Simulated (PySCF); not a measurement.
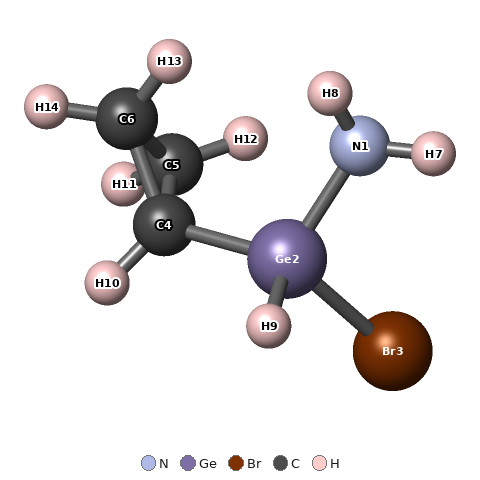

Geometry used (C₃H₈BrGeN, SMILES [NH2][Ge@H]([Br])[CH]1CC1, singlet).

Kohn-Sham orbital energies near the frontier, ωB97X-D/def2-SVPD, PySCF 2.14.0, at a GFN2-xTB geometry (no frequency check), isolated molecule; empty levels in grey, levels within 0.03 eV side by side.

Where do the frontier orbitals lie?

Answer. HOMO at −9.45 eV, LUMO at 1.61 eV, 11.07 eV apart.

How far below the HOMO does the next level lie?

Answer. 0.38 eV.

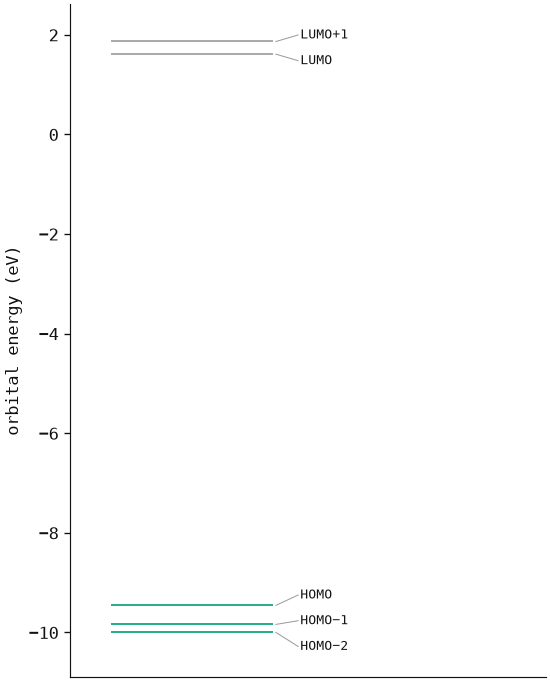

Caveats: the tight-binding geometry is rougher than a DFT one and adds to the error; spin-orbit coupling is left out, and with Br it can shift these levels and split any degenerate set; one conformer of a flexible molecule; empty levels above zero depend strongly on the basis.

Cost: the TDDFT wB97X-D/def2-SVPD run behind this (14 atoms in its input) needed 1.8 min of wall time on one thread of Arm Neoverse N1, with a peak memory of 0.98 GiB. The host was shared with other jobs, which can slow a run.
